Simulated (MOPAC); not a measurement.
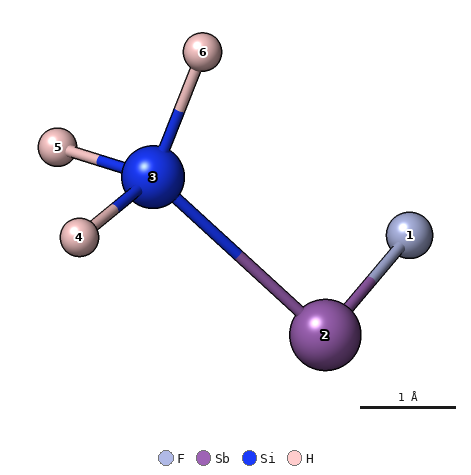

**Figure 1.** The input geometry (ball-and-stick view, seen at a tilt; atoms are numbered from 1 in the order of the input). Sticks mark near contacts.

SiSbH₃F (charge +1): geometry relaxation (part 1 of 2)

SiSbH₃F, charge +1, computed with PM6, closed shell (MOPAC 23.2.5).

The geometry was optimised with PM6.

## What the program printed
```
MOPAC v23.2.5
PM6 CALCULATION RESULTS

 *  PM6        - The PM6 Hamiltonian to be used
 *  SINGLET    - SPIN STATE DEFINED AS A SINGLET
 *
 *
 *
 *                 CHARGE ON SYSTEM = +1
 *
 *
 *
 *  THREADS=1  - MULTI-THREADING NOT USED
 *  CYCLES=    - DO A MAXIMUM OF 300 STEPS
 *  GNORM      - EXIT WHEN GRADIENT NORM DROPS BELOW 0.050
 *  AUX        - OUTPUT AUXILIARY INFORMATION
 *  DISP       - PRINT DISPERSION AND HYDROGEN BOND ENERGIES
PM6 CYCLES=300 SINGLET DISP GNORM=0.05 CHARGE=1 THREADS=1 AUX(PRECISION=6)
 FH3SbSi

   ATOM   CHEMICAL          X               Y               Z
  NUMBER   SYMBOL      (ANGSTROMS)     (ANGSTROMS)     (ANGSTROMS)

     1       F          1.37258400  *  -1.97127000  *   1.45286000  *
     2      Sb         -0.26794500  *  -1.90659900  *   0.28144400  *
     3      Si         -0.26942900  *   0.57320000  *  -0.33472100  *
     4       H         -1.47079100  *   0.80858400  *  -1.22536700  *
     5       H          0.93787200  *   1.02488700  *  -1.11866200  *
     6       H         -0.41648900  *   1.51143700  *   0.83751300  *

          CARTESIAN COORDINATES

    NO.       ATOM           X           Y           Z

     1         F          1.3726     -1.9713      1.4529
     2        Sb         -0.2679     -1.9066      0.2814
     3        Si         -0.2694      0.5732     -0.3347
     4         H         -1.4708      0.8086     -1.2254
     5         H          0.9379      1.0249     -1.1187
     6         H         -0.4165      1.5114      0.8375

           Empirical Formula: H3 F Sb Si  =     6 atoms

      MOLECULAR POINT GROUP   :   Cs

 SINGLET STATE CALCULATION

      RHF CALCULATION, NO. OF DOUBLY OCCUPIED LEVELS = 9

          Geometry optimization using EF

          DIAGONAL MATRIX USED AS START HESSIAN
```

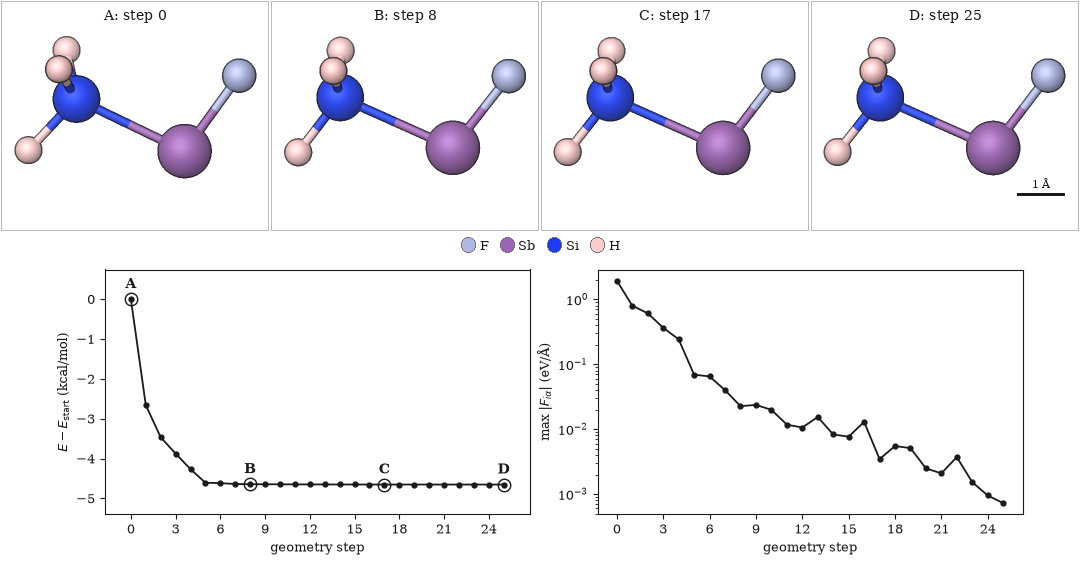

**Figure 2.** Frames of the relaxation (ball-and-stick view, seen at a tilt) above the curves, on which the letters mark them (steps are counted from 0).

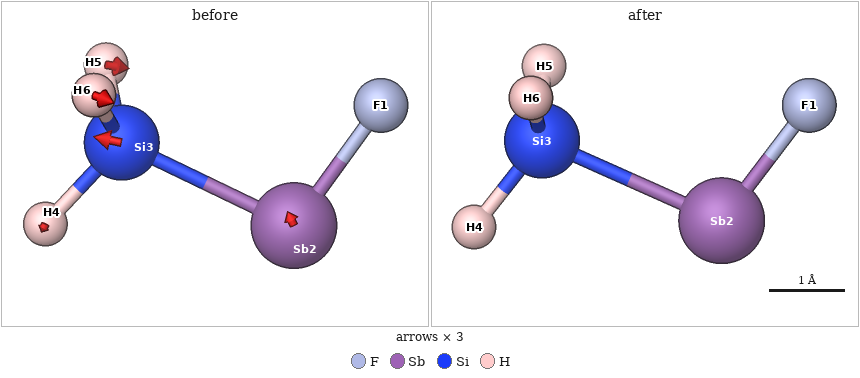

**Figure 3.** Before (left) and after (right) the relaxation, at one scale (ball-and-stick view, seen at a tilt). The red arrows give the displacements, magnified 3 times. The largest move after the best rigid fit is that of Si3, 0.13 Å. By element the largest moves are Si 0.13 Å, H 0.12 Å, Sb 0.07 Å, F 0.02 Å. Among the contacts that change: Sb2–Si3 2.555 → 2.630 Å, F1–Sb2 2.017 → 1.968 Å, Si3–H4 1.514 → 1.494 Å, Si3–H5 1.509 → 1.495 Å. Among the angles that change: Sb2–Si3–H5 114.5° → 104.4°, Sb2–Si3–H6 114.6° → 104.6°, H5–Si3–H6 107.2° → 115.7°. Over 25 geometry steps the energy falls by 4.65 kcal/mol. The largest force component goes from 1.9 to 0.00073 eV/Å. (Atoms are counted from 1 in the order of the input.)

```
 CYCLE:     1 TIME:   0.008 TIME LEFT:  2.00D  GRAD.:    64.169 HEAT:  137.9859
 CYCLE:     2 TIME:   0.000 TIME LEFT:  2.00D  GRAD.:    35.873 HEAT:  135.3288
 CYCLE:     3 TIME:   0.000 TIME LEFT:  2.00D  GRAD.:    20.064 HEAT:  134.5212
 CYCLE:     4 TIME:   0.008 TIME LEFT:  2.00D  GRAD.:    17.031 HEAT:  134.1127
 CYCLE:     5 TIME:   0.000 TIME LEFT:  2.00D  GRAD.:    11.944 HEAT:  133.7207
 CYCLE:     6 TIME:   0.008 TIME LEFT:  2.00D  GRAD.:     2.757 HEAT:  133.3814
 CYCLE:     7 TIME:   0.000 TIME LEFT:  2.00D  GRAD.:     2.493 HEAT:  133.3703
 CYCLE:     8 TIME:   0.008 TIME LEFT:  2.00D  GRAD.:     1.840 HEAT:  133.3491
 CYCLE:     9 TIME:   0.000 TIME LEFT:  2.00D  GRAD.:     1.057 HEAT:  133.3442
 CYCLE:    10 TIME:   0.008 TIME LEFT:  2.00D  GRAD.:     0.866 HEAT:  133.3424
 CYCLE:    11 TIME:   0.000 TIME LEFT:  2.00D  GRAD.:     0.653 HEAT:  133.3416
 CYCLE:    12 TIME:   0.000 TIME LEFT:  2.00D  GRAD.:     0.577 HEAT:  133.3399
 CYCLE:    13 TIME:   0.008 TIME LEFT:  2.00D  GRAD.:     0.528 HEAT:  133.3387
 CYCLE:    14 TIME:   0.000 TIME LEFT:  2.00D  GRAD.:     0.608 HEAT:  133.3381
 CYCLE:    15 TIME:   0.008 TIME LEFT:  2.00D  GRAD.:     0.390 HEAT:  133.3372
 CYCLE:    16 TIME:   0.000 TIME LEFT:  2.00D  GRAD.:     0.339 HEAT:  133.3370
 CYCLE:    17 TIME:   0.008 TIME LEFT:  2.00D  GRAD.:     0.398 HEAT:  133.3357
 CYCLE:    18 TIME:   0.000 TIME LEFT:  2.00D  GRAD.:     0.195 HEAT:  133.3355
 CYCLE:    19 TIME:   0.008 TIME LEFT:  2.00D  GRAD.:     0.185 HEAT:  133.3354
 CYCLE:    20 TIME:   0.000 TIME LEFT:  2.00D  GRAD.:     0.180 HEAT:  133.3353
 CYCLE:    21 TIME:   0.008 TIME LEFT:  2.00D  GRAD.:     0.132 HEAT:  133.3354
 CYCLE:    22 TIME:   0.000 TIME LEFT:  2.00D  GRAD.:     0.100 HEAT:  133.3352
 CYCLE:    23 TIME:   0.008 TIME LEFT:  2.00D  GRAD.:     0.185 HEAT:  133.3356
 CYCLE:    24 TIME:   0.000 TIME LEFT:  2.00D  GRAD.:     0.085 HEAT:  133.3352
 CYCLE:    25 TIME:   0.008 TIME LEFT:  2.00D  GRAD.:     0.054 HEAT:  133.3352
 CYCLE:    26 TIME:   0.000 TIME LEFT:  2.00D  GRAD.:     0.039 HEAT:  133.3352

     GRADIENT =  0.03918 IS LESS THAN CUTOFF =  0.05000

 -------------------------------------------------------------------------------
 PM6 CYCLES=300 SINGLET DISP GNORM=0.05 CHARGE=1 THREADS=1 AUX(PRECISION=6)
 FH3SbSi

     GEOMETRY OPTIMISED USING EIGENVECTOR FOLLOWING (EF).
     SCF FIELD WAS ACHIEVED

                              PM6 CALCULATION

          FINAL HEAT OF FORMATION =        133.33520 KCAL/MOL =     557.87447 KJ/MOL

          TOTAL ENERGY            =     -16213.90672 KCAL/MOL = ELECTRONIC ENERGY + CORE-CORE REPULSION
          ENERGY OF ATOMS         =      16347.24192 KCAL/MOL
                              SUM =        133.33520 KCAL/MOL
          DISPERSION ENERGY       =          0.00000 KCAL/MOL
                              SUM =        133.33520 KCAL/MOL = FINAL HEAT OF FORMATION

          TOTAL ENERGY            =       -703.10154 EV
          ELECTRONIC ENERGY       =      -1336.19336 EV
          CORE-CORE REPULSION     =        633.09182 EV
          COSMO AREA              =        129.70 SQUARE ANGSTROMS
          COSMO VOLUME            =        124.19 CUBIC ANGSTROMS

          GRADIENT NORM           =          0.03918          =       0.01599 PER ATOM
          IONIZATION POTENTIAL    =         15.343313 EV
          HOMO LUMO ENERGIES (EV) =        -15.343 -7.368
          NO. OF FILLED LEVELS    =          9
          MOLECULAR WEIGHT        =        171.8576         POINT GROUP:  Cs

          MOLECULAR DIMENSIONS (Angstroms)

            Atom       Atom       Distance
            H     4    F     1     4.80536
           Sb     2    H     6     2.90059
            H     5   Sb     2     2.27588

          SCF CALCULATIONS        =         27

          WALL-CLOCK TIME         =      0.109 SECONDS
          COMPUTATION TIME        =      0.080 SECONDS

   ATOM   CHEMICAL          X               Y               Z
  NUMBER   SYMBOL      (ANGSTROMS)     (ANGSTROMS)     (ANGSTROMS)

     1       F          1.34958854  *  -2.01274808  *   1.44462285  *
     2      Sb         -0.24431214  *  -1.89515092  *   0.29612702  *
     3      Si         -0.29844834  *   0.64762294  *  -0.37313629  *
     4       H         -1.50621313  *   0.76286829  *  -1.24457820  *
     5       H          0.98442472  *   0.86617155  *  -1.10961059  *
     6       H         -0.43433820  *   1.37726560  *   0.92484367  *

                             CARTESIAN COORDINATES

   1    F        1.349588544    -2.012748081     1.444622848
   2   Sb       -0.244312136    -1.895150918     0.296127022
   3   Si       -0.298448338     0.647622940    -0.373136290
   4    H       -1.506213128     0.762868286    -1.244578198
   5    H        0.984424716     0.866171553    -1.109610595
   6    H       -0.434338199     1.377265603     0.924843673

           Empirical Formula: H3 F Sb Si  =     6 atoms

      MOLECULAR POINT GROUP   :   Cs

                  EIGENVALUES
 -44.12937 -24.56799 -20.52633 -20.39693 -20.07826 -17.66810 -16.81919 -16.58568
 -15.34331  -7.36832  -5.59597  -5.55493  -4.12739  -3.96521  -3.80290  -3.38326
  -3.37134  -1.39929  -0.38226  -0.36610  89.66637  89.72536  89.95120  90.44836
  90.55593

              NET ATOMIC CHARGES AND DIPOLE CONTRIBUTIONS

  ATOM NO.   TYPE          CHARGE      No. of ELECS.   s-Pop       p-Pop       d-Pop
    1          F          -0.462305        7.4623     1.96552     5.49678
    2         Sb           1.138156        3.8618     1.61232     2.24150     0.00802
    3         Si           0.353665        3.6463     1.22055     2.03213     0.39365
    4          H          -0.011695        1.0117     1.01169
    5          H          -0.008927        1.0089     1.00893
    6          H          -0.008894        1.0089     1.00889
 DIPOLE           X         Y         Z       TOTAL
 POINT-CHG.    -4.403     1.995    -3.586     6.019
 HYBRID         2.402     1.440     1.334     3.102
 SUM           -2.001     3.434    -2.252     4.568

          ATOMIC ORBITAL ELECTRON POPULATIONS

     Atom    s        px        py        pz      x^2-y^2     xz        z^2       yz        xy
    1  F   1.96552   1.69319   1.99111   1.81249
    2 Sb   1.61232   0.56478   1.39192   0.28480   0.00258   0.00319   0.00084   0.00033   0.00108
    3 Si   1.22055   0.73846   0.56074   0.73293   0.12075   0.14179   0.06680   0.05988   0.00444
    4  H   1.01169
    5  H   1.00893
    6  H   1.00889

 *                    *
 * JOB ENDED NORMALLY *
 *                    *

 TOTAL JOB TIME:             0.11 SECONDS

 == MOPAC DONE ==
```

## Trajectory as extended XYZ (Å, eV, eV/Å), 26 frames, from step=0 to step=25
```
6
Properties=species:S:1:pos:R:3:forces:R:3 step=0 energy=5.98363
F     1.3726   -1.9713    1.4529   -0.7754  -0.0672  -0.5288
Sb   -0.2679   -1.9066    0.2814    0.9141  -0.6045   0.7898
Si   -0.2694    0.5732   -0.3347   -0.3179   1.9481  -0.7000
H    -1.4708    0.8086   -1.2254    0.0452  -0.3467   0.1179
H     0.9379    1.0249   -1.1187    0.1201  -0.4847   0.0849
H    -0.4165    1.5114    0.8375    0.0139  -0.4450   0.2362
6
Properties=species:S:1:pos:R:3:forces:R:3 step=1 energy=5.86841
F     1.3428   -1.9833    1.4312    0.2396  -0.0650   0.1853
Sb   -0.2526   -1.9416    0.3042   -0.1484   0.7467  -0.3064
Si   -0.2776    0.6665   -0.3791   -0.2733  -0.1652   0.7992
H    -1.4683    0.7943   -1.2151   -0.4275  -0.0771  -0.3242
H     0.9418    1.0056   -1.0881    0.6137  -0.1142  -0.3473
H    -0.4189    1.4890    0.8752   -0.0041  -0.3251  -0.0066
6
Properties=species:S:1:pos:R:3:forces:R:3 step=2 energy=5.83339
F     1.3459   -1.9880    1.4357    0.1095  -0.0628   0.0886
Sb   -0.2526   -1.9338    0.3009   -0.0238   0.6108  -0.1608
Si   -0.2813    0.6605   -0.3604   -0.1046  -0.1194  -0.3295
H    -1.4756    0.7864   -1.2493   -0.0683  -0.1104   0.0469
H     0.9535    0.9946   -1.1287    0.1270  -0.2360   0.0401
H    -0.4180    1.4740    0.8676   -0.0398  -0.0822   0.3148
6
Properties=species:S:1:pos:R:3:forces:R:3 step=3 energy=5.81568
F     1.3518   -2.0006    1.4450   -0.1077  -0.0335  -0.0701
Sb   -0.2517   -1.9180    0.2973    0.1786   0.3305   0.0369
Si   -0.2882    0.6460   -0.3648    0.0794   0.3661  -0.0185
H    -1.4817    0.7757   -1.2547   -0.0782  -0.0867   0.0574
H     0.9620    0.9771   -1.1413   -0.0689  -0.2494   0.1612
H    -0.4188    1.4602    0.9076   -0.0031  -0.3270  -0.1669
6
Properties=species:S:1:pos:R:3:forces:R:3 step=4 energy=5.79868
F     1.3516   -2.0125    1.4468   -0.0874  -0.0124  -0.0609
Sb   -0.2484   -1.9082    0.2977    0.1365   0.2085   0.0371
Si   -0.2941    0.6474   -0.3688    0.1308   0.2424  -0.0365
H    -1.4884    0.7628   -1.2560   -0.0883  -0.0469   0.0336
H     0.9659    0.9536   -1.1338   -0.0646  -0.1858   0.1201
H    -0.4202    1.4342    0.9107   -0.0270  -0.2058  -0.0934
6
Properties=species:S:1:pos:R:3:forces:R:3 step=5 energy=5.78397
F     1.3494   -2.0333    1.4474    0.0097   0.0147   0.0010
Sb   -0.2418   -1.8903    0.2993   -0.0030  -0.0028  -0.0106
Si   -0.3033    0.6505   -0.3774    0.0692   0.0153  -0.0127
H    -1.5046    0.7384   -1.2611   -0.0281   0.0243   0.0375
H     0.9722    0.9050   -1.1140    0.0138  -0.0407  -0.0051
H    -0.4254    1.3834    0.9210   -0.0616  -0.0107  -0.0101
```
